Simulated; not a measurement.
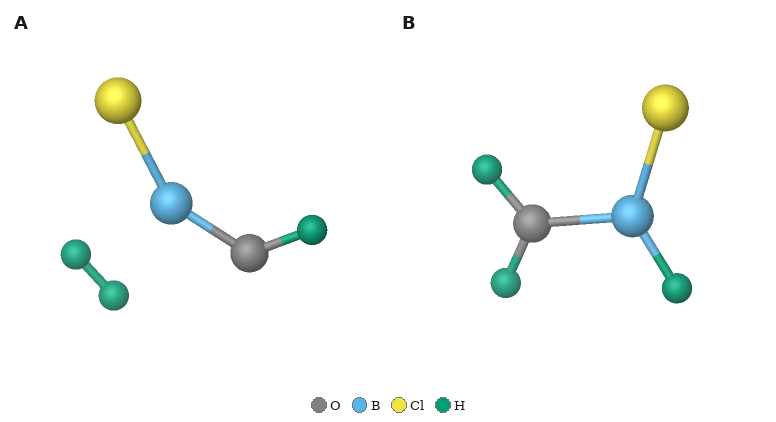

2 stationary structures of one formula. Charge +1, singlet. Geometries: PBE0-D4/def2-TZVP. Electronic energies: ωB97M-V/def2-TZVPP, without zero-point energy. No frequency run is at hand to confirm each as a minimum.

> Rank them by energy, lowest first.

B is lowest (Cs); A lies 88.6 kJ/mol above it (Cs).

Of two timed runs behind this (wB97M-V/def2-TZVPP; inputs of 6 atoms), the shorter needed 3.7 s of wall time and the longer 4.1 s, on 2 threads of Arm Neoverse V2. The hosts were shared with other jobs. The program was a development build.
